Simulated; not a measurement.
# Molecular dynamics of CH₈OSSi₂ (part 1 of 3)

CH₈OSSi₂, computed with RKS revPBE/cc-pVDZ.

It belongs to a series of runs on one base structure; here: dynamics from the highest image of the converged band.

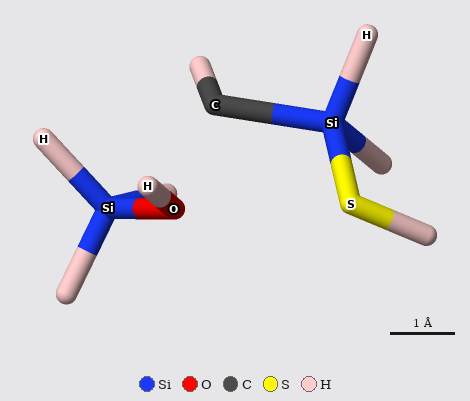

*The starting structure (stick view, seen at a tilt).*

Bond lengths as drawn: C–H 1.12 Å, C–Si 1.89 Å, H–O 1.01 Å, H–S 1.37 Å, H–Si 1.50 to 1.52 Å, O–Si 1.77 Å and S–Si 2.20 Å.

**The input**
```yaml
crystal:
  periodic: [false, false, false]
  atoms:
    - { symbol: Si, position_ang: [-2.354226, -0.081408, -0.727574] }
    - { symbol: O, position_ang: [-0.907343, 0.615326, 0.005429] }
    - { symbol: C, position_ang: [0.670115, 0.261336, -0.87965] }
    - { symbol: Si, position_ang: [1.791124, -0.387268, 0.490839] }
    - { symbol: S, position_ang: [2.263521, 1.322703, 1.791458] }
    - { symbol: H, position_ang: [-2.271567, -1.546132, -0.414085] }
    - { symbol: H, position_ang: [-2.343921, 0.184352, -2.208621] }
    - { symbol: H, position_ang: [-3.531984, 0.57631, -0.060861] }
    - { symbol: H, position_ang: [-0.514918, 1.418381, -0.472517] }
    - { symbol: H, position_ang: [0.341678, -0.573473, -1.551256] }
    - { symbol: H, position_ang: [3.023947, -0.867689, -0.255779] }
    - { symbol: H, position_ang: [1.326724, -1.508579, 1.40841] }
    - { symbol: H, position_ang: [2.52735, 0.551342, 2.889109] }
basis:
  gaussian: { orbitals: cc-pVDZ }
hamiltonian:
  xc: revpbe
md:
  timestep: 0.5
  n_steps: 200
  ensemble: nve
  temperature: 100.0
  initial_velocities: maxwell_boltzmann
  seed: 8798
```

Run as:
```bash
dft run input.yaml --threads 2 --pin off --max-ram 3072MiB --backend cpu --events-out ev --progress --plain --runs-dir out
```

**What the program printed**
```
Engine: dft, x86_64-unknown-linux-gnu
Functional definition: revPBE
  parameter kappa = 1.245
  parameter beta = 0.06672455060314922
  exchange = pbe_x(kappa = kappa, mu = beta*pi^2/3)
  correlation = pbe_c(beta = beta)
1506 factors; their error is unknown
mean field evaluation 1: about -29791.1297 eV, gradient 4.6e1 eV
mean field evaluation 2: about -29772.4545 eV, gradient 9.1e1 eV
mean field evaluation 4: about -29796.0511 eV, gradient 9.6e0 eV
mean field evaluation 8: about -29796.2681 eV, gradient 1.9e-1 eV
mean field evaluation 16: about -29796.2220 eV, gradient 9.3e-5 eV
mean field -29796.22204163 eV, -1094.9909634254 hartree, gradient 1.8e-5 eV, S^2 0.000000; 0 other end points of the search recorded, 0 dependent functions left out
the calculation of the forces begins
reference -29796.22209718 eV, -1094.9909654665 hartree; 33, 33 occupied and 89, 89 virtual orbitals, 1506 factors
md step     0: t =     0.00 fs  T =   100.0 K  F+E_penalty+E_count = -29796.22204163 eV  E_kin = 0.142186 eV  conserved = -29796.07985564 eV  (28 SCF iters)
these checks for a lower state are left out or cut short: starts, cluster_reference, orbital_swaps, neighbouring_geometries, increment
1506 factors; their error is unknown
mean field -29796.21950943 eV, -1094.9908703687 hartree, gradient 1.9e-5 eV, S^2 0.000000; 0 other end points of the search recorded, 0 dependent functions left out
the calculation of the forces begins
reference -29796.21956494 eV, -1094.9908724087 hartree; 33, 33 occupied and 89, 89 virtual orbitals, 1506 factors
md step     1: t =     0.50 fs  T =    98.2 K  F+E_penalty+E_count = -29796.21950943 eV  E_kin = 0.139695 eV  conserved = -29796.07981491 eV  (31 SCF iters)
[... from here on the SCF iterations and repeated set-up lines of each step are left out, up to the last step ...]
md step     2: t =     1.00 fs  T =    93.3 K  F+E_penalty+E_count = -29796.21239009 eV  E_kin = 0.132671 eV  conserved = -29796.07971900 eV  (31 SCF iters)
md step     3: t =     1.50 fs  T =    86.2 K  F+E_penalty+E_count = -29796.20217279 eV  E_kin = 0.122580 eV  conserved = -29796.07959300 eV  (31 SCF iters)
md step     4: t =     2.00 fs  T =    78.3 K  F+E_penalty+E_count = -29796.19083204 eV  E_kin = 0.111366 eV  conserved = -29796.07946589 eV  (31 SCF iters)
md step     5: t =     2.50 fs  T =    71.0 K  F+E_penalty+E_count = -29796.18036982 eV  E_kin = 0.101006 eV  conserved = -29796.07936410 eV  (24 SCF iters)
md step     6: t =     3.00 fs  T =    65.5 K  F+E_penalty+E_count = -29796.17239630 eV  E_kin = 0.093090 eV  conserved = -29796.07930621 eV  (24 SCF iters)
md step     7: t =     3.50 fs  T =    62.3 K  F+E_penalty+E_count = -29796.16782929 eV  E_kin = 0.088529 eV  conserved = -29796.07930076 eV  (24 SCF iters)
md step     8: t =     4.00 fs  T =    61.5 K  F+E_penalty+E_count = -29796.16676013 eV  E_kin = 0.087416 eV  conserved = -29796.07934446 eV  (24 SCF iters)
md step     9: t =     4.50 fs  T =    62.7 K  F+E_penalty+E_count = -29796.16850767 eV  E_kin = 0.089085 eV  conserved = -29796.07942317 eV  (31 SCF iters)
md step    10: t =     5.00 fs  T =    64.9 K  F+E_penalty+E_count = -29796.17184492 eV  E_kin = 0.092330 eV  conserved = -29796.07951468 eV  (31 SCF iters)
md step    11: t =     5.50 fs  T =    67.3 K  F+E_penalty+E_count = -29796.17534953 eV  E_kin = 0.095755 eV  conserved = -29796.07959432 eV  (31 SCF iters)
md step    12: t =     6.00 fs  T =    69.0 K  F+E_penalty+E_count = -29796.17779156 eV  E_kin = 0.098150 eV  conserved = -29796.07964157 eV  (31 SCF iters)
md step    13: t =     6.50 fs  T =    69.5 K  F+E_penalty+E_count = -29796.17844776 eV  E_kin = 0.098800 eV  conserved = -29796.07964825 eV  (31 SCF iters)
md step    14: t =     7.00 fs  T =    68.6 K  F+E_penalty+E_count = -29796.17722650 eV  E_kin = 0.097605 eV  conserved = -29796.07962177 eV  (31 SCF iters)
md step    15: t =     7.50 fs  T =    66.8 K  F+E_penalty+E_count = -29796.17454707 eV  E_kin = 0.094964 eV  conserved = -29796.07958283 eV  (31 SCF iters)
md step    16: t =     8.00 fs  T =    64.3 K  F+E_penalty+E_count = -29796.17102130 eV  E_kin = 0.091467 eV  conserved = -29796.07955444 eV  (25 SCF iters)
md step    17: t =     8.50 fs  T =    61.6 K  F+E_penalty+E_count = -29796.16710419 eV  E_kin = 0.087556 eV  conserved = -29796.07954846 eV  (24 SCF iters)
md step    18: t =     9.00 fs  T =    58.6 K  F+E_penalty+E_count = -29796.16291246 eV  E_kin = 0.083354 eV  conserved = -29796.07955894 eV  (25 SCF iters)
md step    19: t =     9.50 fs  T =    55.4 K  F+E_penalty+E_count = -29796.15831046 eV  E_kin = 0.078743 eV  conserved = -29796.07956697 eV  (30 SCF iters)
md step    20: t =    10.00 fs  T =    51.8 K  F+E_penalty+E_count = -29796.15319065 eV  E_kin = 0.073637 eV  conserved = -29796.07955394 eV  (31 SCF iters)
md step    21: t =    10.50 fs  T =    48.0 K  F+E_penalty+E_count = -29796.14775756 eV  E_kin = 0.068245 eV  conserved = -29796.07951286 eV  (31 SCF iters)
md step    22: t =    11.00 fs  T =    44.4 K  F+E_penalty+E_count = -29796.14264188 eV  E_kin = 0.063191 eV  conserved = -29796.07945106 eV  (31 SCF iters)
md step    23: t =    11.50 fs  T =    41.8 K  F+E_penalty+E_count = -29796.13879132 eV  E_kin = 0.059405 eV  conserved = -29796.07938667 eV  (31 SCF iters)
md step    24: t =    12.00 fs  T =    40.7 K  F+E_penalty+E_count = -29796.13719861 eV  E_kin = 0.057859 eV  conserved = -29796.07933981 eV  (25 SCF iters)
md step    25: t =    12.50 fs  T =    41.7 K  F+E_penalty+E_count = -29796.13858922 eV  E_kin = 0.059263 eV  conserved = -29796.07932608 eV  (24 SCF iters)
md step    26: t =    13.00 fs  T =    44.9 K  F+E_penalty+E_count = -29796.14317362 eV  E_kin = 0.063821 eV  conserved = -29796.07935257 eV  (24 SCF iters)
md step    27: t =    13.50 fs  T =    50.0 K  F+E_penalty+E_count = -29796.15052701 eV  E_kin = 0.071109 eV  conserved = -29796.07941795 eV  (24 SCF iters)
md step    28: t =    14.00 fs  T =    56.3 K  F+E_penalty+E_count = -29796.15960998 eV  E_kin = 0.080098 eV  conserved = -29796.07951219 eV  (24 SCF iters)
md step    29: t =    14.50 fs  T =    62.8 K  F+E_penalty+E_count = -29796.16892479 eV  E_kin = 0.089306 eV  conserved = -29796.07961872 eV  (31 SCF iters)
md step    30: t =    15.00 fs  T =    68.3 K  F+E_penalty+E_count = -29796.17678159 eV  E_kin = 0.097066 eV  conserved = -29796.07971603 eV  (31 SCF iters)
md step    31: t =    15.50 fs  T =    71.6 K  F+E_penalty+E_count = -29796.18164318 eV  E_kin = 0.101862 eV  conserved = -29796.07978110 eV  (31 SCF iters)
md step    32: t =    16.00 fs  T =    72.2 K  F+E_penalty+E_count = -29796.18249328 eV  E_kin = 0.102699 eV  conserved = -29796.07979401 eV  (31 SCF iters)
md step    33: t =    16.50 fs  T =    69.9 K  F+E_penalty+E_count = -29796.17914707 eV  E_kin = 0.099402 eV  conserved = -29796.07974498 eV  (31 SCF iters)
md step    34: t =    17.00 fs  T =    65.2 K  F+E_penalty+E_count = -29796.17239698 eV  E_kin = 0.092756 eV  conserved = -29796.07964068 eV  (31 SCF iters)
md step    35: t =    17.50 fs  T =    59.4 K  F+E_penalty+E_count = -29796.16389754 eV  E_kin = 0.084391 eV  conserved = -29796.07950662 eV  (31 SCF iters)
md step    36: t =    18.00 fs  T =    53.7 K  F+E_penalty+E_count = -29796.15576136 eV  E_kin = 0.076380 eV  conserved = -29796.07938089 eV  (25 SCF iters)
md step    37: t =    18.50 fs  T =    49.7 K  F+E_penalty+E_count = -29796.14996461 eV  E_kin = 0.070664 eV  conserved = -29796.07930037 eV  (24 SCF iters)
md step    38: t =    19.00 fs  T =    48.2 K  F+E_penalty+E_count = -29796.14777613 eV  E_kin = 0.068491 eV  conserved = -29796.07928532 eV  (24 SCF iters)
md step    39: t =    19.50 fs  T =    49.3 K  F+E_penalty+E_count = -29796.14944292 eV  E_kin = 0.070111 eV  conserved = -29796.07933177 eV  (24 SCF iters)
md step    40: t =    20.00 fs  T =    52.6 K  F+E_penalty+E_count = -29796.15424418 eV  E_kin = 0.074827 eV  conserved = -29796.07941673 eV  (25 SCF iters)
md step    41: t =    20.50 fs  T =    57.2 K  F+E_penalty+E_count = -29796.16083990 eV  E_kin = 0.081329 eV  conserved = -29796.07951132 eV  (29 SCF iters)
md step    42: t =    21.00 fs  T =    62.0 K  F+E_penalty+E_count = -29796.16771921 eV  E_kin = 0.088127 eV  conserved = -29796.07959263 eV  (31 SCF iters)
md step    43: t =    21.50 fs  T =    66.1 K  F+E_penalty+E_count = -29796.17356573 eV  E_kin = 0.093917 eV  conserved = -29796.07964888 eV  (31 SCF iters)
md step    44: t =    22.00 fs  T =    68.8 K  F+E_penalty+E_count = -29796.17745722 eV  E_kin = 0.097780 eV  conserved = -29796.07967766 eV  (31 SCF iters)
md step    45: t =    22.50 fs  T =    69.8 K  F+E_penalty+E_count = -29796.17891736 eV  E_kin = 0.099236 eV  conserved = -29796.07968138 eV  (31 SCF iters)
md step    46: t =    23.00 fs  T =    69.1 K  F+E_penalty+E_count = -29796.17788074 eV  E_kin = 0.098216 eV  conserved = -29796.07966451 eV  (31 SCF iters)
md step    47: t =    23.50 fs  T =    66.8 K  F+E_penalty+E_count = -29796.17462067 eV  E_kin = 0.094989 eV  conserved = -29796.07963215 eV  (31 SCF iters)
md step    48: t =    24.00 fs  T =    63.3 K  F+E_penalty+E_count = -29796.16966183 eV  E_kin = 0.090072 eV  conserved = -29796.07959022 eV  (25 SCF iters)
md step    49: t =    24.50 fs  T =    59.2 K  F+E_penalty+E_count = -29796.16367912 eV  E_kin = 0.084133 eV  conserved = -29796.07954576 eV  (25 SCF iters)
md step    50: t =    25.00 fs  T =    54.8 K  F+E_penalty+E_count = -29796.15738384 eV  E_kin = 0.077878 eV  conserved = -29796.07950586 eV  (31 SCF iters)
md step    51: t =    25.50 fs  T =    50.6 K  F+E_penalty+E_count = -29796.15141509 eV  E_kin = 0.071940 eV  conserved = -29796.07947536 eV  (31 SCF iters)
md step    52: t =    26.00 fs  T =    47.0 K  F+E_penalty+E_count = -29796.14626841 eV  E_kin = 0.066813 eV  conserved = -29796.07945508 eV  (31 SCF iters)
md step    53: t =    26.50 fs  T =    44.2 K  F+E_penalty+E_count = -29796.14228845 eV  E_kin = 0.062848 eV  conserved = -29796.07944073 eV  (31 SCF iters)
md step    54: t =    27.00 fs  T =    42.4 K  F+E_penalty+E_count = -29796.13972791 eV  E_kin = 0.060301 eV  conserved = -29796.07942730 eV  (31 SCF iters)
md step    55: t =    27.50 fs  T =    41.8 K  F+E_penalty+E_count = -29796.13882094 eV  E_kin = 0.059408 eV  conserved = -29796.07941341 eV  (31 SCF iters)
md step    56: t =    28.00 fs  T =    42.5 K  F+E_penalty+E_count = -29796.13979692 eV  E_kin = 0.060392 eV  conserved = -29796.07940485 eV  (31 SCF iters)
md step    57: t =    28.50 fs  T =    44.6 K  F+E_penalty+E_count = -29796.14278115 eV  E_kin = 0.063367 eV  conserved = -29796.07941450 eV  (24 SCF iters)
md step    58: t =    29.00 fs  T =    47.9 K  F+E_penalty+E_count = -29796.14760354 eV  E_kin = 0.068150 eV  conserved = -29796.07945314 eV  (24 SCF iters)
md step    59: t =    29.50 fs  T =    52.1 K  F+E_penalty+E_count = -29796.15363786 eV  E_kin = 0.074117 eV  conserved = -29796.07952055 eV  (24 SCF iters)
md step    60: t =    30.00 fs  T =    56.4 K  F+E_penalty+E_count = -29796.15980950 eV  E_kin = 0.080208 eV  conserved = -29796.07960183 eV  (31 SCF iters)
md step    61: t =    30.50 fs  T =    59.9 K  F+E_penalty+E_count = -29796.16482784 eV  E_kin = 0.085155 eV  conserved = -29796.07967242 eV  (29 SCF iters)
md step    62: t =    31.00 fs  T =    61.8 K  F+E_penalty+E_count = -29796.16756206 eV  E_kin = 0.087852 eV  conserved = -29796.07970971 eV  (31 SCF iters)
md step    63: t =    31.50 fs  T =    61.7 K  F+E_penalty+E_count = -29796.16739152 eV  E_kin = 0.087689 eV  conserved = -29796.07970266 eV  (31 SCF iters)
md step    64: t =    32.00 fs  T =    59.6 K  F+E_penalty+E_count = -29796.16438518 eV  E_kin = 0.084731 eV  conserved = -29796.07965434 eV  (31 SCF iters)
md step    65: t =    32.50 fs  T =    56.0 K  F+E_penalty+E_count = -29796.15926431 eV  E_kin = 0.079686 eV  conserved = -29796.07957839 eV  (31 SCF iters)
md step    66: t =    33.00 fs  T =    51.8 K  F+E_penalty+E_count = -29796.15319750 eV  E_kin = 0.073705 eV  conserved = -29796.07949295 eV  (31 SCF iters)
md step    67: t =    33.50 fs  T =    47.9 K  F+E_penalty+E_count = -29796.14752000 eV  E_kin = 0.068105 eV  conserved = -29796.07941502 eV  (31 SCF iters)
md step    68: t =    34.00 fs  T =    45.1 K  F+E_penalty+E_count = -29796.14346259 eV  E_kin = 0.064105 eV  conserved = -29796.07935753 eV  (25 SCF iters)
md step    69: t =    34.50 fs  T =    44.0 K  F+E_penalty+E_count = -29796.14193967 eV  E_kin = 0.062611 eV  conserved = -29796.07932865 eV  (25 SCF iters)
md step    70: t =    35.00 fs  T =    45.1 K  F+E_penalty+E_count = -29796.14341413 eV  E_kin = 0.064082 eV  conserved = -29796.07933182 eV  (25 SCF iters)
md step    71: t =    35.50 fs  T =    48.2 K  F+E_penalty+E_count = -29796.14783851 eV  E_kin = 0.068472 eV  conserved = -29796.07936623 eV  (24 SCF iters)
md step    72: t =    36.00 fs  T =    52.9 K  F+E_penalty+E_count = -29796.15466692 eV  E_kin = 0.075240 eV  conserved = -29796.07942692 eV  (25 SCF iters)
md step    73: t =    36.50 fs  T =    58.7 K  F+E_penalty+E_count = -29796.16293644 eV  E_kin = 0.083432 eV  conserved = -29796.07950446 eV  (31 SCF iters)
md step    74: t =    37.00 fs  T =    64.6 K  F+E_penalty+E_count = -29796.17141943 eV  E_kin = 0.091834 eV  conserved = -29796.07958549 eV  (31 SCF iters)
md step    75: t =    37.50 fs  T =    69.8 K  F+E_penalty+E_count = -29796.17883820 eV  E_kin = 0.099184 eV  conserved = -29796.07965409 eV  (31 SCF iters)
md step    76: t =    38.00 fs  T =    73.4 K  F+E_penalty+E_count = -29796.18411476 eV  E_kin = 0.104419 eV  conserved = -29796.07969591 eV  (31 SCF iters)
md step    77: t =    38.50 fs  T =    75.2 K  F+E_penalty+E_count = -29796.18659798 eV  E_kin = 0.106896 eV  conserved = -29796.07970152 eV  (31 SCF iters)
md step    78: t =    39.00 fs  T =    74.9 K  F+E_penalty+E_count = -29796.18620568 eV  E_kin = 0.106535 eV  conserved = -29796.07967045 eV  (31 SCF iters)
md step    79: t =    39.50 fs  T =    73.0 K  F+E_penalty+E_count = -29796.18343159 eV  E_kin = 0.103821 eV  conserved = -29796.07961088 eV  (31 SCF iters)
md step    80: t =    40.00 fs  T =    70.1 K  F+E_penalty+E_count = -29796.17921893 eV  E_kin = 0.099683 eV  conserved = -29796.07953633 eV  (31 SCF iters)
md step    81: t =    40.50 fs  T =    67.0 K  F+E_penalty+E_count = -29796.17475084 eV  E_kin = 0.095290 eV  conserved = -29796.07946046 eV  (29 SCF iters)
md step    82: t =    41.00 fs  T =    64.6 K  F+E_penalty+E_count = -29796.17123220 eV  E_kin = 0.091838 eV  conserved = -29796.07939386 eV  (32 SCF iters)
md step    83: t =    41.50 fs  T =    63.6 K  F+E_penalty+E_count = -29796.16971742 eV  E_kin = 0.090374 eV  conserved = -29796.07934302 eV  (32 SCF iters)
md step    84: t =    42.00 fs  T =    64.5 K  F+E_penalty+E_count = -29796.17100090 eV  E_kin = 0.091690 eV  conserved = -29796.07931086 eV  (32 SCF iters)
md step    85: t =    42.50 fs  T =    67.7 K  F+E_penalty+E_count = -29796.17556053 eV  E_kin = 0.096262 eV  conserved = -29796.07929863 eV  (32 SCF iters)
md step    86: t =    43.00 fs  T =    73.3 K  F+E_penalty+E_count = -29796.18353867 eV  E_kin = 0.104234 eV  conserved = -29796.07930491 eV  (32 SCF iters)
md step    87: t =    43.50 fs  T =    81.2 K  F+E_penalty+E_count = -29796.19476597 eV  E_kin = 0.115441 eV  conserved = -29796.07932547 eV  (32 SCF iters)
md step    88: t =    44.00 fs  T =    91.1 K  F+E_penalty+E_count = -29796.20883769 eV  E_kin = 0.129486 eV  conserved = -29796.07935169 eV  (32 SCF iters)
md step    89: t =    44.50 fs  T =   102.6 K  F+E_penalty+E_count = -29796.22525283 eV  E_kin = 0.145881 eV  conserved = -29796.07937186 eV  (32 SCF iters)
md step    90: t =    45.00 fs  T =   115.5 K  F+E_penalty+E_count = -29796.24360261 eV  E_kin = 0.164229 eV  conserved = -29796.07937315 eV  (32 SCF iters)
```

Time and hardware: the revPBE/cc-pVDZ dynamics run behind this (13 atoms in its input) took 6.5 min on 2 threads of Intel Xeon Platinum 8488C (Sapphire Rapids), with a peak memory of 0.19 GiB. The host was shared, so the time is rough. The program was a development build.
